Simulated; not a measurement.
**Se on Os(0001): change of the work function**

How does Se on the hcp site change the work function of Os(0001) as the layer fills?

Method: plane-wave DFT, r2SCAN, built-in PAW.

**1. Set-up**

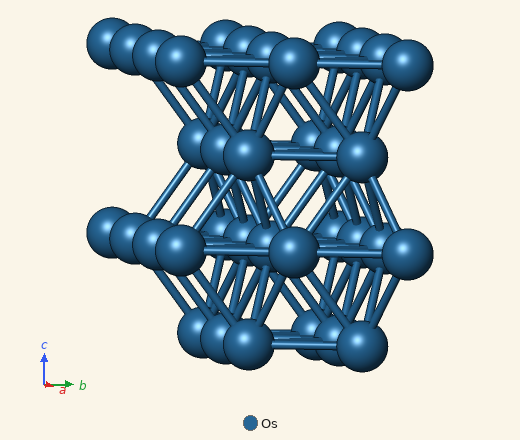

Start, viewed from the side, with the c axis up; osmium blue. 3×2×1 cells are drawn. Some periodic images of atoms are drawn too.

The cell holds 4 atoms: 4 Os. Its edges and angles: a = 2.740 Å, b = 2.740 Å, c = 24.490 Å, α = 90.0°, β = 90.0°, γ = 60.0°. Vacuum lies along c.

**2. The clean slab**

The bare slab comes first, as the zero from which every change is counted. The two lowest layers are held at bulk places and the upper ones relax. The dipole correction removes the false field that a one-sided slab makes across the periodic vacuum, so each face gets a flat vacuum level of its own.

Input file input.yaml:

```yaml
crystal:
  lattice:
    - [2.74, 0.0, 0.0]
    - [1.37, 2.3729096064, 0.0]
    - [0.0, 0.0, 24.48969]
  atoms:
    - { symbol: Os, position: [0.6666666667, 0.6666666667, 0.3675015894] }
    - { symbol: Os, position: [0.0, 0.0, 0.4558338631] }
    - { symbol: Os, position: [0.6666666667, 0.6666666667, 0.5441661369] }
    - { symbol: Os, position: [0.0, 0.0, 0.6324984106] }
kpoints:
  mp_grid: { grid: [13, 13, 1] }
hamiltonian:
  xc: r2scan
scf:
  occupations: { method: fermi_dirac, width: 0.1 }
  convergence: { dr2_threshold: 1.0e-08 }
efield:
  axis: 3
  dipole_correction: true
  ramp_position: 0.97
  ramp_width: 0.06
relax:
  f_tol: 0.02
  max_steps: 60
  constraints: [{ sites: [0, 1] }]
output:
  write_potential: true
  write_density: true
  volumetric_format: npy
```

On the command line:

```console
$ dft run input.yaml --threads 4 --pin off --max-ram 12288MiB --backend cpu --events-out ev --progress --plain --runs-dir out
```

Numbers of over 12 decimals in the logs are rounded to 6 here.

The log of the run:

```text
Engine: dft, aarch64-unknown-linux-gnu
Pseudopotentials: kind: paw
Pseudopotential: Os, paw, valence charge 16, recommended cutoff 500 eV (meta_gga), Os.paw
Functional definition: r2SCAN
  parameter k0 = 0.174
  parameter k1 = 0.065
  parameter a1 = 4.9479
  exchange = r2scan_x(k0 = k0, k1 = k1, a1 = a1)
  correlation = r2scan_c
Crystal: 4 atoms, lattice volume = 159.226 Å³
Basis set: ecut = 500 eV, 3929 PW (Γ), exchange–correlation on 80×80×720 points (64 copies of the dense FFT grid, shifted against one another)
Bands: 39, of which v1, the nominal top of the filled ones, is band 32 counted from 1 (31 counted from 0)
Symmetry: 6 space group operations
k-points: 21 of 169 (time reversal used)
Non-local potential: Os, projectors of the file, l = 0: 3, l = 1: 2, l = 2: 2, l = 3: 1
PAW form: soft (Blöchl's): semilocal exchange-correlation on the pseudo side does not see the compensation charge
PAW frozen core: Os, regenerated for the run's functional (the file was generated under x = pbe(κ = 0.804, μ = 0.219515), c = pbe(β = 0.066725))
PAW one-centre angular grid: Os, 590 points (default); XC on 160 Gauss nodes
Initial density: superposition of atomic densities (neutral atoms: chi_scale 0, normalization atom), corrected by the library's trained network
Initial wavefunctions: pseudopotential atomic-orbital guess
Functional: x = r2scan, c = r2scan; τ floored in thin density (d = 2e-4 eV/Å³)
SCF iter   1: F=—  HF=-45587.777925 eV  |F-HF|=—  |Δ(HF+E_count)|=         —  Δρ=7.72e-3  dr2=2.18e-1  dr2_τ=7.48e-2  ethr=1.77e-3  p=0.000 e·Å  D=1.48e-14 V/Å  ΔV_dip=-0.00 eV  dr2_dipole=1.60e-7  V_vac-E_F(+/−)=5.59/5.59 eV  ⟨swp⟩=8.5  Hψ=4091  notcnv=0
efield: sawtooth ramp at fractional position 0.9700 (set: `efield.ramp_position`, or a place that a band, a saddle search or an elastic batch's reference lends), width 0.0600; the density the first Hamiltonian is built on has a dipole p = 0.000 e·Å; the dipole correction subtracts the counter field D = 1.48e-14 V/Å, which shifts the + side's vacuum level by -0.00 eV against the − side's; the planar-averaged density in the ramp window peaks in size at 3.8e-5 e/Å³
preconditioner: auto → LDOS  [metal: Δε(μ)=0.025 eV  Ē_g=5.879 eV  σ=0.100 eV  W_gap=0.06  n_scr=18 (ndim 8)  ℏωp=16.6 eV  f_vac=0.578  D(μ)=3.29/eV (n_scr^D=14)  β→1.0]
SCF iter   2: F=—  HF=-45587.867888 eV  |F-HF|=—  |Δ(HF+E_count)|=   9.00e-2  Δρ=2.81e-3  dr2=3.68e-2  dr2_τ=2.19e-3  ethr=3.41e-4  p=-0.000 e·Å  D=-3.68e-5 V/Å  ΔV_dip=0.00 eV  dr2_dipole=8.20e-7  V_vac-E_F(+/−)=5.41/5.41 eV  ⟨swp⟩=2.1  Hψ=1532  notcnv=0
SCF iter   3: F=—  HF=-45587.867402 eV  |F-HF|=—  |Δ(HF+E_count)|=   4.86e-4  Δρ=1.63e-3  dr2=1.52e-2  dr2_τ=8.28e-4  ethr=5.75e-5  p=-0.000 e·Å  D=-1.71e-6 V/Å  ΔV_dip=0.00 eV  dr2_dipole=1.22e-6  V_vac-E_F(+/−)=5.50/5.50 eV  ⟨swp⟩=3.3  Hψ=1817  notcnv=0
SCF iter   4: F=—  HF=-45587.864525 eV  |F-HF|=—  |Δ(HF+E_count)|=   2.88e-3  Δρ=5.21e-4  dr2=1.17e-3  dr2_τ=4.96e-5  ethr=2.38e-5  p=-0.000 e·Å  D=-2.36e-5 V/Å  ΔV_dip=0.00 eV  dr2_dipole=1.91e-7  V_vac-E_F(+/−)=5.48/5.48 eV  ⟨swp⟩=2.0  Hψ=1158  notcnv=0
SCF iter   5: F=—  HF=-45587.864420 eV  |F-HF|=—  |Δ(HF+E_count)|=   1.05e-4  Δρ=1.41e-4  dr2=9.93e-5  dr2_τ=4.17e-6  ethr=1.82e-6  p=-0.000 e·Å  D=-9.74e-6 V/Å  ΔV_dip=0.00 eV  dr2_dipole=3.09e-8  V_vac-E_F(+/−)=5.46/5.46 eV  ⟨swp⟩=2.5  Hψ=1305  notcnv=0
SCF iter   6: F=—  HF=-45587.864426 eV  |F-HF|=—  |Δ(HF+E_count)|=   5.90e-6  Δρ=3.16e-5  dr2=6.01e-6  dr2_τ=1.83e-7  ethr=1.55e-7  p=-0.000 e·Å  D=-1.05e-5 V/Å  ΔV_dip=0.00 eV  dr2_dipole=5.57e-9  V_vac-E_F(+/−)=5.46/5.45 eV  ⟨swp⟩=2.4  Hψ=1308  notcnv=0
SCF iter   7: F=—  HF=-45587.864513 eV  |F-HF|=—  |Δ(HF+E_count)|=   8.70e-5  Δρ=1.16e-5  dr2=2.61e-7  dr2_τ=2.53e-8  ethr=9.39e-9  p=0.000 e·Å  D=5.42e-7 V/Å  ΔV_dip=-0.00 eV  dr2_dipole=2.91e-10  V_vac-E_F(+/−)=5.45/5.45 eV  ⟨swp⟩=3.2  Hψ=1616  notcnv=0
SCF iter   8: F=—  HF=-45587.864513 eV  |F-HF|=—  |Δ(HF+E_count)|=   1.81e-7  Δρ=2.68e-6  dr2=2.33e-8  dr2_τ=3.22e-9  ethr=4.08e-10  p=-0.000 e·Å  D=-3.04e-6 V/Å  ΔV_dip=0.00 eV  dr2_dipole=1.87e-10  V_vac-E_F(+/−)=5.45/5.45 eV  ⟨swp⟩=3.3  Hψ=1750  notcnv=0
SCF iter   9: F=-45587.864513 eV  HF=-45587.864513 eV  |F-HF|=3.06e-9  |Δ(HF+E_count)|=   6.02e-9  Δρ=1.23e-6  dr2=7.05e-9  dr2_τ=4.30e-10  ethr=1.56e-11  p=0.000 e·Å  D=9.63e-7 V/Å  ΔV_dip=-0.00 eV  dr2_dipole=2.77e-12  V_vac-E_F(+/−)=5.45/5.45 eV  ⟨swp⟩=11.1  Hψ=6231  notcnv=0
SCF 1 converged in 9 iterations: F = -45587.864513 eV  dr2 = 7.05e-9
  greatest PAW one-centre occupation: 1.000 electrons in one spin orbital (limit 2), on the Os atom at site 1 (counted from 0), in its partial waves of l = 0
relax step   1: F+E_penalty+E_count = -45587.86451278 eV  Δ(F+E_penalty+E_count) = +0.000e0 eV  max|allowed force component| = 9.967e-1 eV/Å  Δτ_max = 0.0000 Å  (9 SCF iters, accepted)
Initial density: handed on by an earlier stage of this run
Initial wavefunctions: those handed on with the density
SCF iter   1: F=—  HF=-45587.169743 eV  |F-HF|=—  |Δ(HF+E_count)|=         —  Δρ=1.40e-2  dr2=3.63e0  dr2_τ=6.09e0  ethr=3.10e-3  p=0.000 e·Å  D=1.02e-6 V/Å  ΔV_dip=-0.00 eV  dr2_dipole=1.39e0  V_vac-E_F(+/−)=5.36/5.36 eV  ⟨swp⟩=5.5  Hψ=2356  notcnv=0
efield: sawtooth ramp at fractional position 0.9700 (set: `efield.ramp_position`, or a place that a band, a saddle search or an elastic batch's reference lends), width 0.0600; the density the first Hamiltonian is built on has a dipole p = 0.000 e·Å; the dipole correction subtracts the counter field D = 1.02e-6 V/Å, which shifts the + side's vacuum level by -0.00 eV against the − side's; the planar-averaged density in the ramp window peaks in size at 1.3e-5 e/Å³
preconditioner: auto → LDOS  [metal: Δε(μ)=0.059 eV  Ē_g=6.102 eV  σ=0.100 eV  W_gap=0.14  n_scr=18 (ndim 8)  ℏωp=16.6 eV  f_vac=0.587  D(μ)=3.08/eV (n_scr^D=14)  β→1.0]
SCF iter   2: F=—  HF=-45587.944126 eV  |F-HF|=—  |Δ(HF+E_count)|=   7.74e-1  Δρ=1.04e-2  dr2=1.07e0  dr2_τ=5.38e-2  ethr=3.10e-3  p=0.018 e·Å  D=2.08e-2 V/Å  ΔV_dip=-0.51 eV  dr2_dipole=3.10e-1  V_vac-E_F(+/−)=4.98/5.49 eV  ⟨swp⟩=2.2  Hψ=1452  notcnv=0
SCF iter   3: F=—  HF=-45587.842316 eV  |F-HF|=—  |Δ(HF+E_count)|=   1.02e-1  Δρ=3.42e-3  dr2=2.37e-1  dr2_τ=3.68e-3  ethr=1.68e-3  p=0.011 e·Å  D=1.27e-2 V/Å  ΔV_dip=-0.31 eV  dr2_dipole=9.93e-2  V_vac-E_F(+/−)=5.17/5.48 eV  ⟨swp⟩=2.2  Hψ=1299  notcnv=0
[...]
efield: sawtooth ramp at fractional position 0.9700 (set: `efield.ramp_position`, or a place that a band, a saddle search or an elastic batch's reference lends), width 0.0600; the density the first Hamiltonian is built on has a dipole p = 0.002 e·Å; the dipole correction subtracts the counter field D = 2.04e-3 V/Å, which shifts the + side's vacuum level by -0.05 eV against the − side's; the planar-averaged density in the ramp window peaks in size at 6.3e-6 e/Å³
preconditioner: auto → LDOS  [metal: Δε(μ)=0.022 eV  Ē_g=5.953 eV  σ=0.100 eV  W_gap=0.06  n_scr=18 (ndim 8)  ℏωp=16.6 eV  f_vac=0.581  D(μ)=3.24/eV (n_scr^D=14)  β→1.0]
SCF iter   2: F=—  HF=-45587.908016 eV  |F-HF|=—  |Δ(HF+E_count)|=   4.21e-3  Δρ=6.02e-4  dr2=2.18e-3  dr2_τ=5.48e-5  ethr=3.02e-6  p=0.001 e·Å  D=1.03e-3 V/Å  ΔV_dip=-0.03 eV  dr2_dipole=1.41e-4  V_vac-E_F(+/−)=5.41/5.44 eV  ⟨swp⟩=3.5  Hψ=1961  notcnv=0
SCF iter   3: F=—  HF=-45587.907601 eV  |F-HF|=—  |Δ(HF+E_count)|=   4.15e-4  Δρ=2.59e-4  dr2=3.81e-4  dr2_τ=4.79e-6  ethr=3.02e-6  p=0.001 e·Å  D=1.35e-3 V/Å  ΔV_dip=-0.03 eV  dr2_dipole=4.32e-5  V_vac-E_F(+/−)=5.40/5.44 eV  ⟨swp⟩=2.0  Hψ=1136  notcnv=0
SCF iter   4: F=—  HF=-45587.907553 eV  |F-HF|=—  |Δ(HF+E_count)|=   4.76e-5  Δρ=4.61e-5  dr2=2.97e-5  dr2_τ=3.48e-7  ethr=5.96e-7  p=0.001 e·Å  D=1.64e-3 V/Å  ΔV_dip=-0.04 eV  dr2_dipole=1.02e-5  V_vac-E_F(+/−)=5.40/5.44 eV  ⟨swp⟩=2.1  Hψ=1259  notcnv=0
SCF iter   5: F=—  HF=-45587.907550 eV  |F-HF|=—  |Δ(HF+E_count)|=   3.26e-6  Δρ=3.40e-5  dr2=8.40e-6  dr2_τ=1.12e-7  ethr=4.64e-8  p=0.001 e·Å  D=1.66e-3 V/Å  ΔV_dip=-0.04 eV  dr2_dipole=3.47e-6  V_vac-E_F(+/−)=5.39/5.43 eV  ⟨swp⟩=2.2  Hψ=1264  notcnv=0
SCF iter   6: F=—  HF=-45587.907625 eV  |F-HF|=—  |Δ(HF+E_count)|=   7.51e-5  Δρ=9.04e-6  dr2=3.54e-7  dr2_τ=1.90e-8  ethr=1.31e-8  p=0.002 e·Å  D=1.74e-3 V/Å  ΔV_dip=-0.04 eV  dr2_dipole=7.18e-8  V_vac-E_F(+/−)=5.39/5.44 eV  ⟨swp⟩=2.0  Hψ=1135  notcnv=0
SCF iter   7: F=—  HF=-45587.907625 eV  |F-HF|=—  |Δ(HF+E_count)|=   1.73e-8  Δρ=2.06e-6  dr2=3.04e-8  dr2_τ=2.07e-9  ethr=5.53e-10  p=0.002 e·Å  D=1.76e-3 V/Å  ΔV_dip=-0.04 eV  dr2_dipole=5.49e-9  V_vac-E_F(+/−)=5.39/5.44 eV  ⟨swp⟩=3.1  Hψ=1796  notcnv=0
SCF iter   8: F=-45587.907625 eV  HF=-45587.907625 eV  |F-HF|=2.76e-10  |Δ(HF+E_count)|=   1.46e-9  Δρ=5.82e-7  dr2=1.16e-9  dr2_τ=1.90e-10  ethr=1.56e-11  p=0.002 e·Å  D=1.76e-3 V/Å  ΔV_dip=-0.04 eV  dr2_dipole=2.18e-10  V_vac-E_F(+/−)=5.39/5.44 eV  ⟨swp⟩=10.6  Hψ=5778  notcnv=0
SCF 4 converged in 8 iterations: F = -45587.907625 eV  dr2 = 1.16e-9
relax step   4: F+E_penalty+E_count = -45587.90762524 eV  Δ(F+E_penalty+E_count) = -9.325e-4 eV  max|allowed force component| = 1.082e-2 eV/Å  Δτ_max = 0.0064 Å  (8 SCF iters, accepted)
NSCF: frozen V_eff on 21 k-points
the band table was solved once a step of the walk had ended and its energy, with any forces and stress, was formed, with the checks that follow a solve (3701 applications of the Hamiltonian). They found nothing against the state; the energy, forces and stress were not computed again (output.eigenvalues in the input reference)
iter 1 solved again at ethr=1.87e-12 eV; its pass at ethr=3.10e-3 eV (dr2=1.19e-9 eV) is discarded
SCF iter   1: F=—  HF=-45587.907625 eV  |F-HF|=—  |Δ(HF+E_count)|=         —  Δρ=5.83e-7  dr2=1.15e-9  dr2_τ=1.90e-10  ethr=1.87e-12  p=0.002 e·Å  D=1.76e-3 V/Å  ΔV_dip=-0.04 eV  dr2_dipole=2.18e-10  V_vac-E_F(+/−)=5.39/5.44 eV  ⟨swp⟩=2.2  Hψ=3537  notcnv=0
efield: sawtooth ramp at fractional position 0.9700 (kept from the solve that this one continues, or follows in the run), width 0.0600; the density the first Hamiltonian is built on has a dipole p = 0.002 e·Å; the dipole correction subtracts the counter field D = 1.76e-3 V/Å, which shifts the + side's vacuum level by -0.04 eV against the − side's; the planar-averaged density in the ramp window peaks in size at 6.3e-6 e/Å³
preconditioner: auto → LDOS  [metal: Δε(μ)=0.024 eV  Ē_g=5.955 eV  σ=0.100 eV  W_gap=0.06  n_scr=18 (ndim 8)  ℏωp=16.6 eV  f_vac=0.581  D(μ)=3.24/eV (n_scr^D=14)  β→1.0]
SCF iter   2: F=-45587.907625 eV  HF=-45587.907625 eV  |F-HF|=9.46e-11  |Δ(HF+E_count)|=  8.95e-10  Δρ=4.45e-7  dr2=5.84e-10  dr2_τ=7.47e-11  ethr=1.80e-12  p=0.002 e·Å  D=1.76e-3 V/Å  ΔV_dip=-0.04 eV  dr2_dipole=2.14e-12  V_vac-E_F(+/−)=5.39/5.44 eV  ⟨swp⟩=9.6  Hψ=5351  notcnv=0
SCF 5 converged in 2 iterations: F = -45587.907625 eV  dr2 = 5.84e-10
NSCF: frozen V_eff on 21 k-points
the band table was solved once a step of the walk had ended and its energy, with any forces and stress, was formed, with the checks that follow a solve (3587 applications of the Hamiltonian). They found nothing against the state; the energy, forces and stress were not computed again (output.eigenvalues in the input reference)
WARN: The output density's exchange-correlation potential varies sharply where the density is thin. Do not read a vacuum level from v_tot or v_xc, or from such a field of the output density. On a cell that repeats whose density bears no net charge and no dipole along the vacuum's axis use v_es (v_loc + v_h of the components); under efield.dipole_correction with no amplitude use v_es + v_field, which holds any externa [...]
SCF converged after 2 iterations
Free energy (F): -45587.907625 eV
Harris-Foulkes:  -45587.907625 eV  (|F-HF|=9.46e-11)
Internal energy: -45587.798238 eV  (E = F + TS)
E sigma→0 (E₀):  -45587.852931 eV
Entropy (-TS):   -0.109388 eV (-27.347 meV/atom)
Fermi energy:    5.595763 eV
Dipole field:    D = 0.001759 V/Å  (p = 0.001548 e·Å, saw-weighted, corrected)
Work function:   Φ+ = 5.3924 eV   Φ− = 5.4355 eV
Levels:          The Fermi level and band energies are counted from a zero that moves with the ramp; work functions are not
--- Per-component energies (eV) ---
  E_band       = -1606.611395
  E_kinetic    = 2245.464823
  E_local      = -103792.587481  (includes V_loc(G=0)·N_el)
  E_nonlocal   = -5.745562
  E_hartree    = 50994.671605
  E_xc         = -1007.476989
  E_vxc        = -1250.606331  (∫ρ·V_xc dr)
  E_paw        = -36155.466842  (= ΣΔE_a)
  E_vpaw       = -865.838303  (= ΣTr[D̂ρ^β])
  E_aug_tail   = -0.000588  (compensation charges beyond the density's cutoff)
  E_vtau       = 73.356780  (kinetic-family band-sum trace: ∫τ·v_τ [+ j·A + Jᵃ·Aᵃ] dr)
  E_efield     = 0.000001  (sawtooth field / dipole correction)
  E_vefield    = 0.002774  (∫n·V_field dr)
  E_ewald      = 42134.882846
  E_core_change = -1.540051  (= ΣΔE_core)
  E_smearing   = -0.109388  (= −TS)
  E_closure    = 0.000000  (closes the sum)
  Σ components = -45587.907625   (vs F -45587.907625, Δ=0.00e0)
--- Forces (eV/Å), atoms counted from 1 ---
  atom   1  Os     0.00000000    -0.00000000     0.95734291
  atom   2  Os    -0.00000000     0.00000000    -0.96687182
  atom   3  Os    -0.00000000    -0.00000000     0.01083608
  atom   4  Os    -0.00000000     0.00000000    -0.00128647
  max |Σ_I F_I| component: 2.07e-5 eV/Å
--- Band table (eV; the first three rows and the last of 21) ---
  k-point 0: bands = [... 28 lower, 3.1195, 3.3105, 3.3105, 4.7041, 4.7041, 4.9894, 6.0229, 6.0318, ... 3 higher]
  k-point 1: bands = [... 28 lower, 3.2767, 3.3106, 3.4825, 4.4317, 4.6474, 4.8852, 5.2670, 5.9638, ... 3 higher]
  k-point 2: bands = [... 28 lower, 3.2852, 3.6255, 3.8556, 3.9894, 4.4187, 4.7485, 5.1965, 5.8436, ... 3 higher]
  k-point 20: bands = [... 28 lower, 3.2022, 4.0682, 4.9454, 6.5304, 6.6184, 6.8943, 7.3054, 7.6003, ... 3 higher]
--- Relaxed structure (4 steps of the walk, 3 accepted, 0 SCFs on fresh bases) ---
  F+E_penalty+E_count = -45587.90762524 eV   max|allowed force component| = 1.082e-2 eV/Å
  atoms:
    - { symbol: Os, position: [0.666667, 0.666667, 0.3675015894] }
    - { symbol: Os, position: [0.0, 0.0, 0.4558338631] }
    - { symbol: Os, position: [0.666667, 0.666667, 0.543782] }
    - { symbol: Os, position: [-2.40476639738277e-18, 0, 0.628863] }
```

It took 31 s on 4 threads of Arm Neoverse V1, shared host; peak memory 0.76 GiB; 2 min of CPU time.

Step by step:

```csv
step,energy less that of the first step (eV),largest force component (eV/Å)
1,0.0000,0.9967
2,0.0291,1.6064
3,-0.0422,0.1922
4,-0.0431,0.0108
```

Relaxation step 2 was tried and not accepted.

The run keeps the 6 symmetry operations that it works with, so distortions that break them were not tested.

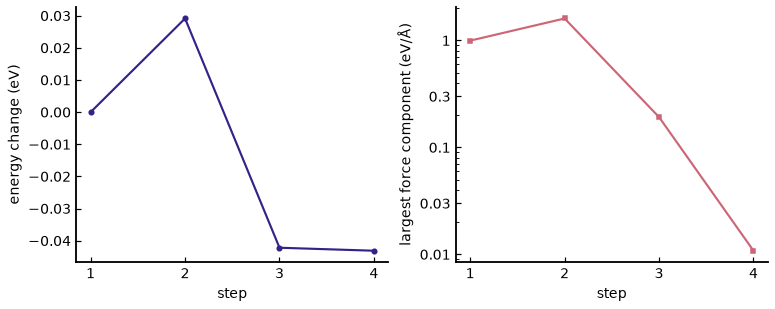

Energy and largest force along the relaxation.

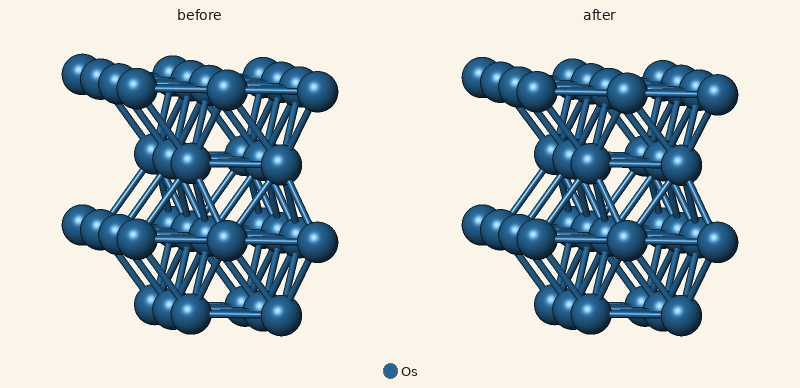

The structure before and after the relaxation, drawn at the same scale.

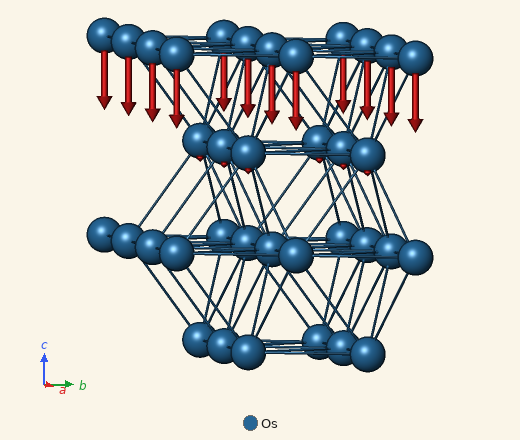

Displacements in the relaxation, exaggerated; the longest in the cell stands for 0.09 Å. 3×2×1 cells are drawn. Some periodic images of atoms are drawn too.

The atoms that moved most (Å):

```csv
atom,dx,dy,dz,length
Os4,0.000,0.000,-0.089,0.089
Os3,0.000,0.000,-0.009,0.009
```

Final coordinates:

```xyz
4
Lattice="2.7400 0.0000 0.0000 1.3700 2.3729 0.0000 0.0000 0.0000 24.4897" Properties=species:S:1:pos:R:3
Os    2.7400    1.5819    9.0000
Os    0.0000    0.0000   11.1632
Os    2.7400    1.5819   13.3170
Os    0.0000    0.0000   15.4007
```

This step gave:

| Quantity | Value |
| --- | --- |
| energy at zero smearing | -45587.8529 eV |
| work function, upper face | 5.392 eV |
| work function, lower face | 5.435 eV |
| dipole along the normal | 0.001548 e·Å |
| step between the vacuum levels | -0.04309 eV |

Running mean over 2.16323 Å of the planar mean; the ramp of the sawtooth is left out. The electron's electrostatic potential energy less the Fermi level by z:

```csv
z (Å),electron's electrostatic potential energy less the Fermi level (eV)
4,5.44
6,5.34
8,-4.90
10,-12.6
12,-13.0
14,-13.5
16,-9.27
18,5.11
20,5.39
```

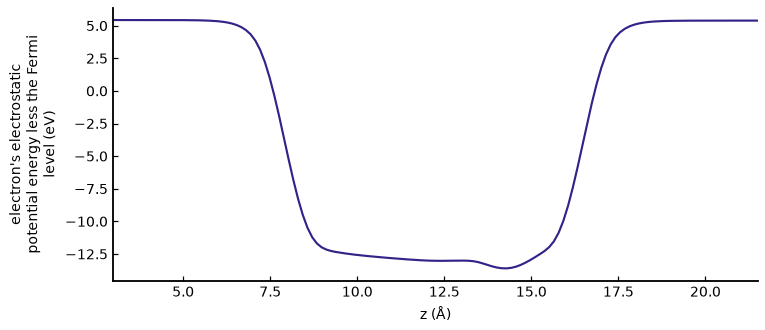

Electron's electrostatic potential energy less the Fermi level against z.

The relaxation took 4 steps and lowered the energy by 0.043 eV; the largest force on the free atoms ends at 0.011 eV/Å.

The work function of the upper face is 5.39 eV.

(Part 1 of 5 ends here.)

[Logs are printed without paths, hosts, clocks, repeated set-up lines and the standing remarks that a program may print on its own settings, such as how far it seeks lower states.]

[Hosts, paths, dates, database ids (printed as entryN), source tags and the programs' standing remarks are cut or masked in the printed files.]

[Maps of the electrostatic potential energy from the program leave out the sawtooth potential of an applied field or a dipole correction, so their vacuum need not be flat; planar profiles and work functions include it.]
